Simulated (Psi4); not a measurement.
# SiO (SMILES O=[Si]) at TDA-BHLYP/cc-pVDZ (save jk yes, sweep point 5)

Wanted: the vertical excitations of SiO. 

Program for the calculation: Psi4 1.11.

**1. Starting point**

The species is SiO (2 atoms), meant as a singlet with charge 0. SMILES: `O=[Si]`. The shape is that of a PBE0-D4/def2-TZVP optimisation.

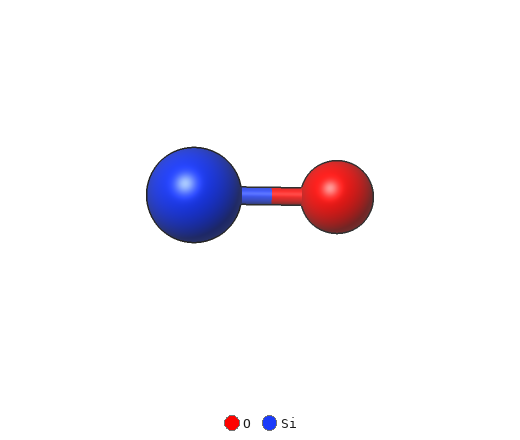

Viewed from a chosen angle; oxygen red, silicon blue.

**2. The vertical excitations at TDA-BHLYP/cc-pVDZ (save jk yes, sweep point 5)**

calc.inp

```
memory 1600 MB

molecule {
  0 1
  O     -0.640700     0.231500    -0.324000
  Si     0.640700    -0.231500     0.324000
  symmetry c1
}

set basis cc-pVDZ
set puream true
set scf_type pk
set dft_radial_points 99
set dft_spherical_points 590
set d_convergence 1e-06
set e_convergence 1e-06
set save_jk true

from psi4.driver.procrouting.response.scf_response import tdscf_excitations
result, w = energy("bhhlyp", return_wfn=True)
states = tdscf_excitations(w, states=4, tda=True)
```

Command:

```bash
$ psi4 -n 1 calc.inp calc.out
```

calc.out:

```text
[...]
  Running in c1 symmetry.
[...]
  Nuclear repulsion =   39.283332351226669
[...]
  Multiplicity = 1
[...]
  Nalpha       = 11
  Nbeta        = 11
[...]
    Number of basis functions: 32
[...]
   @RKS iter   1:  -364.45274876477640   -4.73844e-01   2.21969e-02 DIIS/ADIIS
[...]
   @RKS iter   7:  -364.67469730552870   -9.41683e-08   7.88581e-07 DIIS
[...]
    Orbital Energies [Eh]
    ---------------------
    Doubly Occupied:
       1A    -67.193927     2A    -19.670783     3A     -5.651742
       4A     -3.913386     5A     -3.913386     6A     -3.910712
       7A     -1.073757     8A     -0.507727     9A     -0.389407
      10A     -0.389407    11A     -0.362248
[...]
  @RKS Final Energy:  -364.67469730552870
   => Energetics <=
    Nuclear Repulsion Energy =             39.2833323512266688
    One-Electron Energy =                -583.0849114098291466
    Two-Electron Energy =                 194.2941488461197252
    DFT Exchange-Correlation Energy =     -15.1672670930459503
    Empirical Dispersion Energy =           0.0000000000000000
    VV10 Nonlocal Energy =                  0.0000000000000000
    Total Energy =                       -364.6746973055286958
[...]
 Multipole Moments:
 ------------------------------------------------------------------------------------
     Multipole            Electronic (a.u.)      Nuclear  (a.u.)        Total (a.u.)
 ------------------------------------------------------------------------------------
 L = 1.  Multiply by 2.5417464519 to convert [e a0] to [Debye]
 Dipole X            :          0.0000000            0.0000000            0.0000000
 Dipole Y            :          0.0000000            0.0000000            0.0000000
 Dipole Z            :          1.1827421            0.0073522            1.1900943
 Magnitude           :                                                    1.1900943
[...]
**********                               WARNING                                **********
**********       The names of excited state variables changed between 1.5       **********
[...]
**********                               WARNING                                **********
**********  Length-gauge rotatory strengths are **NOT** gauge-origin invariant  **********
[...]
                                    Excitation Energy         Total Energy        Oscillator Strength             Rotatory Strength
[...]
Excited State    1 (1 A):   0.20529 au   221.94 nm f = 0.0000
[...]
Excited State    2 (1 A):   0.21546 au   211.47 nm f = 0.0000
[...]
Excited State    3 (1 A):   0.21546 au   211.47 nm f = 0.0000
[...]
Excited State    4 (1 A):   0.21610 au   210.85 nm f = 0.0934
[...]
**********                               WARNING                                **********
**********       The names of excited state variables changed between 1.5       **********
[...]
```

It took 3.9 s on 1 thread of Intel Xeon 6975P-C (Granite Rapids), shared host; peak memory 0.4 GiB.

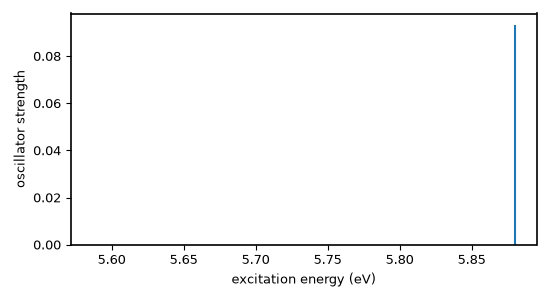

Vertical excitations as sticks.

The roots found:

```csv
excited state,energy (eV),strength,label
1,5.586,0.0000,A 1
2,5.863,0.0000,A 1
3,5.863,0.0000,A 1
4,5.880,0.0934,A 1
```

**3. Outcome**

At TDA-BHLYP/cc-pVDZ (save jk yes, sweep point 5):

```
                                quantity          value
       ground-state or mean-field energy  -364.67470 Eh
 dipole moment (BHLYP Kohn–Sham density)         3.02 D
  HOMO energy (BHLYP Kohn–Sham orbitals)       -9.86 eV
  LUMO energy (BHLYP Kohn–Sham orbitals)       -0.71 eV
HOMO–LUMO gap (BHLYP Kohn–Sham orbitals)        9.15 eV
                lowest excitation energy        5.59 eV
```

**Reading.** The brightest of the 4 transitions from the ground state lies at 5.88 eV (211 nm, f = 0.093); the lowest, at 5.59 eV, has f = 0.000.
